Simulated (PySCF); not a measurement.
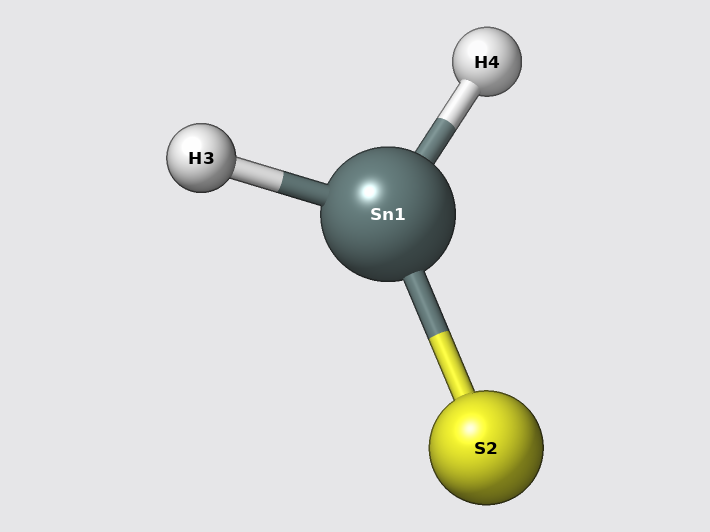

Atoms carry their numbers in the input. The geometry was computed by an optimisation with PBE0-D4/def2-TZVP. No frequency run is at hand to confirm it as a minimum.

Which atoms are bonded, and how long are the bonds?

```json
{"bond": "Sn1–S2", "length (Å)": "2.201"}
{"bond": "Sn1–H3", "length (Å)": "1.711"}
{"bond": "Sn1–H4", "length (Å)": "1.711"}
```

Run time: the PBE0-D4/def2-TZVP relaxation behind this (4 atoms in its input) took 18 s on 4 threads of Arm Neoverse V2. The host was shared, so the time is rough.
